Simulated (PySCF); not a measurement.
Run report: C4H10O, geometry relaxation

C4H10O, SMILES CC(C)CO, computed with PBE0-D3(BJ)/def2-SVP geometry optimisation from a GFN2-xTB Hessian, gas phase (PySCF 2.14.0).

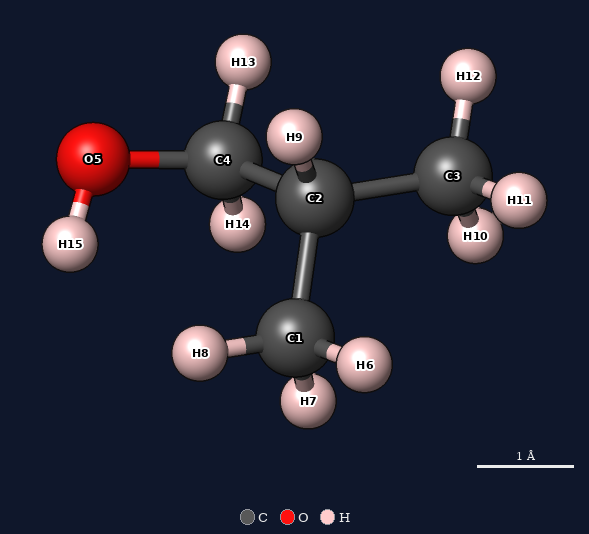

*The structure as given in the input (ball-and-stick view, seen at an oblique angle; atoms are numbered from 1 in the order of the input).*

Bond lengths as drawn: C–C 1.53 to 1.54 Å, C–H 1.09 to 1.10 Å, C–O 1.41 Å and H–O 0.96 Å.

### Input
```
{"job": {"kind": "geom", "xc": "PBE0", "basis": "def2-SVP", "d3": "d3bj", "grid": 1, "maxiter": 40}, "charge": 0, "multiplicity": 1}
C      0.000214     1.417242     0.149120
C     -0.213454    -0.080103     0.369394
C     -1.515420    -0.533411    -0.284686
C      0.960225    -0.895021    -0.193695
O      2.172842    -0.685747     0.488086
H     -0.862407     1.975275     0.505320
H      0.132154     1.631194    -0.910406
H      0.873633     1.777152     0.690265
H     -0.267919    -0.273287     1.446142
H     -1.479783    -0.360548    -1.358443
H     -2.357896     0.018899     0.124559
H     -1.683632    -1.593799    -0.113015
H      0.752842    -1.962532    -0.086231
H      1.077719    -0.673496    -1.265680
H      2.406467     0.246172     0.417359
```

The first line tells a small driver script what to run in PySCF; the rest is the geometry in Å.

Launched with:
```bash
OMP_NUM_THREADS=1 python <driver script> task.json out
```

### The program's output
```
step      E/eV     max force
  0     -6346.41852   0.8169
  1     -6346.45785   0.4684
  2     -6346.45370   0.5057
  3     -6346.46107   0.1391
  4     -6346.46314   0.1424
  5     -6346.46350   0.0977
  6     -6346.46385   0.0739
  7     -6346.46416   0.0062
```

### Trajectory as extended XYZ (Å, eV, eV/Å), 8 frames, from step=0 to step=7
```
15
Properties=species:S:1:pos:R:3:forces:R:3 step=0 energy=-6346.41852
C     0.0002    1.4172    0.1491   -0.0570  -0.6810   0.2550
C    -0.2135   -0.0801    0.3694    0.0970   0.0150  -0.7230
C    -1.5154   -0.5334   -0.2847    0.5500   0.1540   0.3860
C     0.9602   -0.8950   -0.1937    0.1970   0.4190   0.6730
O     2.1728   -0.6857    0.4881   -0.0460   0.0810   0.0480
H    -0.8624    1.9753    0.5053   -0.3030   0.3270   0.1460
H     0.1322    1.6312   -0.9104    0.0470   0.1410  -0.4560
H     0.8736    1.7772    0.6903    0.3630   0.2170   0.1990
H    -0.2679   -0.2733    1.4461    0.0450  -0.1010   0.2790
H    -1.4798   -0.3605   -1.3584   -0.0560   0.0600  -0.4910
H    -2.3579    0.0189    0.1246   -0.4060   0.1950   0.1070
H    -1.6836   -1.5938   -0.1130   -0.1470  -0.4640   0.0300
H     0.7528   -1.9625   -0.0862   -0.1280  -0.2890  -0.0710
H     1.0777   -0.6735   -1.2657   -0.1220  -0.0190  -0.3340
H     2.4065    0.2462    0.4174   -0.0340  -0.0560  -0.0480
15
Properties=species:S:1:pos:R:3:forces:R:3 step=1 energy=-6346.45785
C     0.0095    1.4093    0.1825   -0.0270  -0.1860   0.0520
C    -0.2227   -0.0866    0.3677    0.0800   0.0000  -0.1410
C    -1.5110   -0.5301   -0.3123    0.1440   0.0290   0.1160
C     0.9601   -0.9045   -0.1569    0.0890   0.1330   0.0650
O     2.1798   -0.6187    0.4787    0.0150   0.4040  -0.1030
H    -0.8406    1.9889    0.5633   -0.0770   0.0880   0.0360
H     0.1328    1.6560   -0.8823    0.0120   0.0500  -0.1190
H     0.9013    1.7530    0.7233    0.1000   0.0410   0.0560
H    -0.3002   -0.2928    1.4486    0.0060  -0.0140   0.0520
H    -1.4642   -0.3503   -1.3952   -0.0120   0.0200  -0.1380
H    -2.3735    0.0219    0.0806   -0.1180   0.0500   0.0280
H    -1.6961   -1.6004   -0.1570   -0.0470  -0.1360   0.0030
H     0.7695   -1.9758    0.0178   -0.0120   0.0020  -0.0320
H     1.0325   -0.7628   -1.2590   -0.0230  -0.0370   0.0560
H     2.4184    0.3012    0.2783   -0.1300  -0.4450   0.0670
15
Properties=species:S:1:pos:R:3:forces:R:3 step=2 energy=-6346.45370
C     0.0056    1.4143    0.1592    0.0010   0.2670  -0.0530
C    -0.2137   -0.0799    0.3501   -0.0100  -0.0240   0.1650
C    -1.5092   -0.5422   -0.2989   -0.1260  -0.0260  -0.1050
C     0.9703   -0.8880   -0.1731   -0.0860  -0.1270  -0.0690
O     2.1662   -0.6615    0.5127   -0.0600  -0.4210   0.1220
H    -0.8146    2.0087    0.6075    0.1700  -0.1300  -0.0880
H     0.0528    1.6727   -0.9194    0.0090  -0.0430   0.2090
H     0.9456    1.7582    0.6350   -0.1710  -0.0480  -0.0750
H    -0.2715   -0.2823    1.4375    0.0090   0.0070  -0.0690
H    -1.4817   -0.3927   -1.3945    0.0050  -0.0070   0.0900
H    -2.3766    0.0206    0.0859    0.0760  -0.0370  -0.0210
H    -1.6990   -1.6139   -0.1155    0.0310   0.0800  -0.0050
H     0.7516   -1.9630   -0.0650   -0.0010   0.0070   0.0140
H     1.0765   -0.7025   -1.2634    0.0130   0.0230  -0.0370
H     2.3933    0.2594    0.4202    0.1420   0.4790  -0.0780
15
Properties=species:S:1:pos:R:3:forces:R:3 step=3 energy=-6346.46107
C     0.0131    1.4113    0.1730    0.0090  -0.0240  -0.0100
C    -0.2173   -0.0838    0.3590   -0.0050  -0.0010   0.0270
C    -1.5121   -0.5363   -0.3012   -0.0260  -0.0050  -0.0310
C     0.9630   -0.8978   -0.1665   -0.0140  -0.0160  -0.0180
O     2.1734   -0.6311    0.4841   -0.0190  -0.1140   0.0580
H    -0.8399    1.9987    0.5409   -0.0390   0.0230   0.0310
H     0.1513    1.6614   -0.8924   -0.0070   0.0000  -0.0300
H     0.9005    1.7609    0.7232    0.0320   0.0010   0.0160
H    -0.2823   -0.2888    1.4433   -0.0020   0.0030  -0.0090
H    -1.4861   -0.3574   -1.3899    0.0000  -0.0030   0.0150
H    -2.3796    0.0098    0.1012    0.0180  -0.0050  -0.0050
H    -1.6927   -1.6121   -0.1447    0.0080   0.0200  -0.0030
H     0.7611   -1.9705   -0.0161    0.0000  -0.0060   0.0040
H     1.0430   -0.7446   -1.2652    0.0030   0.0050   0.0030
H     2.4002    0.2883    0.3294    0.0410   0.1240  -0.0480
15
Properties=species:S:1:pos:R:3:forces:R:3 step=4 energy=-6346.46314
C     0.0091    1.4119    0.1772   -0.0030   0.0400   0.0030
C    -0.2212   -0.0833    0.3602   -0.0130   0.0010   0.0060
C    -1.5112   -0.5365   -0.3103   -0.0180   0.0000  -0.0090
C     0.9632   -0.8973   -0.1572   -0.0290  -0.0150   0.0170
O     2.1699   -0.6256    0.4989    0.0520   0.1320  -0.0120
H    -0.8283    2.0024    0.5824    0.0250  -0.0270  -0.0120
H     0.1098    1.6696   -0.8921    0.0010  -0.0070   0.0230
H     0.9194    1.7506    0.6994   -0.0220  -0.0090  -0.0110
H    -0.2930   -0.2883    1.4438   -0.0010  -0.0020  -0.0030
H    -1.4751   -0.3622   -1.3994    0.0030   0.0000   0.0140
H    -2.3813    0.0127    0.0821    0.0170  -0.0080  -0.0060
H    -1.6948   -1.6113   -0.1511    0.0060   0.0170  -0.0020
H     0.7617   -1.9694   -0.0015   -0.0040  -0.0100   0.0010
H     1.0482   -0.7499   -1.2551    0.0080   0.0070  -0.0250
H     2.4193    0.2847    0.3009   -0.0200  -0.1190   0.0150
15
Properties=species:S:1:pos:R:3:forces:R:3 step=5 energy=-6346.46350
C     0.0095    1.4113    0.1818    0.0020   0.0030   0.0000
C    -0.2227   -0.0840    0.3625   -0.0010   0.0030   0.0000
C    -1.5108   -0.5347   -0.3133    0.0010  -0.0010   0.0040
C     0.9617   -0.8995   -0.1534    0.0180   0.0010  -0.0150
O     2.1734   -0.6165    0.4919   -0.0010   0.0790  -0.0170
H    -0.8311    1.9997    0.5806    0.0020  -0.0040  -0.0020
H     0.1182    1.6691   -0.8862    0.0000  -0.0010   0.0060
H     0.9150    1.7493    0.7112   -0.0050  -0.0040  -0.0020
H    -0.2983   -0.2902    1.4455   -0.0030   0.0010  -0.0010
H    -1.4708   -0.3573   -1.4014    0.0020   0.0010   0.0030
H    -2.3812    0.0138    0.0781    0.0020  -0.0010  -0.0010
H    -1.6949   -1.6095   -0.1575    0.0000   0.0030  -0.0020
H     0.7647   -1.9713    0.0142    0.0060   0.0170  -0.0040
H     1.0400   -0.7620   -1.2546    0.0030  -0.0020   0.0260
H     2.4229    0.2897    0.2786   -0.0260  -0.0940   0.0050
15
Properties=species:S:1:pos:R:3:forces:R:3 step=6 energy=-6346.46385
C     0.0083    1.4119    0.1827    0.0040  -0.0140   0.0000
C    -0.2238   -0.0834    0.3632    0.0070   0.0000  -0.0010
C    -1.5111   -0.5345   -0.3134    0.0070  -0.0010   0.0030
C     0.9615   -0.8986   -0.1516    0.0060   0.0040  -0.0050
O     2.1723   -0.6156    0.4947    0.0050   0.0670  -0.0120
H    -0.8345    1.9989    0.5774   -0.0100   0.0100   0.0050
H     0.1214    1.6691   -0.8846    0.0000   0.0030  -0.0050
H     0.9111    1.7499    0.7158    0.0070   0.0000   0.0040
H    -0.3004   -0.2895    1.4462   -0.0010   0.0000  -0.0010
H    -1.4707   -0.3556   -1.4011    0.0000   0.0010  -0.0030
H    -2.3818    0.0124    0.0786   -0.0050   0.0030   0.0010
H    -1.6938   -1.6095   -0.1591   -0.0020  -0.0040  -0.0010
H     0.7644   -1.9702    0.0155    0.0020   0.0040  -0.0020
H     1.0416   -0.7609   -1.2521   -0.0010  -0.0020   0.0100
H     2.4311    0.2837    0.2658   -0.0180  -0.0710   0.0100
15
Properties=species:S:1:pos:R:3:forces:R:3 step=7 energy=-6346.46416
C     0.0076    1.4121    0.1844   -0.0010  -0.0030   0.0020
C    -0.2252   -0.0830    0.3639    0.0020  -0.0020  -0.0020
C    -1.5111   -0.5346   -0.3150    0.0030   0.0010   0.0020
C     0.9611   -0.8981   -0.1487    0.0030   0.0020   0.0000
O     2.1710   -0.6112    0.4975   -0.0060  -0.0010   0.0010
H    -0.8345    2.0001    0.5802    0.0000   0.0020   0.0000
H     0.1201    1.6703   -0.8829    0.0010   0.0010  -0.0020
H     0.9116    1.7477    0.7172    0.0020   0.0000   0.0010
H    -0.3037   -0.2892    1.4467    0.0000   0.0000   0.0010
H    -1.4698   -0.3534   -1.4023    0.0000   0.0010  -0.0020
H    -2.3832    0.0105    0.0769   -0.0020   0.0010   0.0000
H    -1.6928   -1.6102   -0.1631   -0.0010  -0.0020  -0.0010
H     0.7652   -1.9694    0.0210    0.0000   0.0020  -0.0010
H     1.0416   -0.7633   -1.2492   -0.0010  -0.0010   0.0020
H     2.4375    0.2797    0.2516    0.0020  -0.0010  -0.0020
```

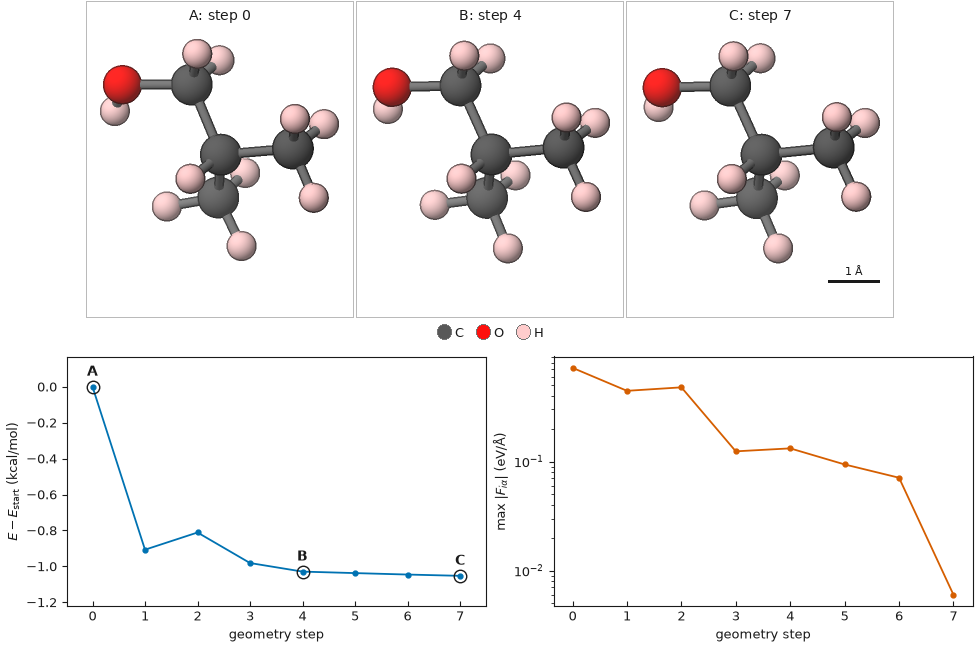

*Frames of the relaxation (ball-and-stick view, seen at a tilt) above the curves, on which the letters mark them (steps are counted from 0).*

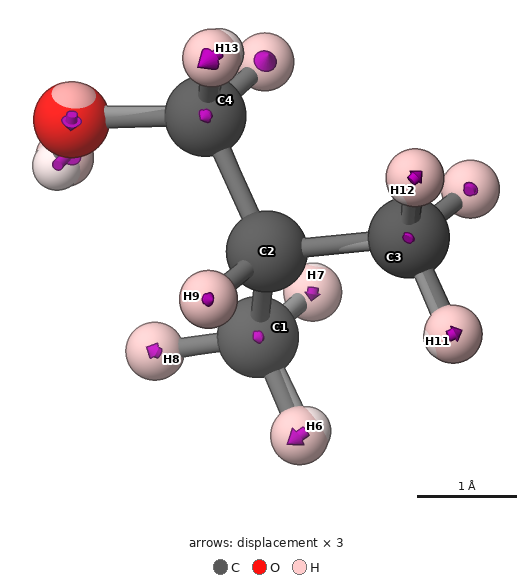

*Start (faint) and end (solid) with the displacements as pink arrows, magnified 3 times (ball-and-stick view, seen at a tilt). The two geometries are laid on each other by the best rigid fit.*

H15 moves most after the best rigid fit: 0.17 Å. Largest moves by element: H 0.17 Å, O 0.08 Å, C 0.05 Å. Among the contacts that change: C1–H6 1.087 → 1.101 Å, C2–H9 1.095 → 1.105 Å, C2–C4 1.536 → 1.528 Å, C4–O5 1.407 → 1.401 Å. The energy falls by 1.05 kcal/mol in 7 geometry steps. The largest force component goes from 0.72 to 0.006 eV/Å. (Atoms are counted from 1 in the order of the input.)

### Summary

- outcome: converged
- total energy: −233.228258 hartree
- hardware: 1 CPU thread, shared host
- wall time: 39 s
- peak memory: 0.46 GiB

Hardware used: one thread of Arm Neoverse V1. The machine was shared with other jobs.
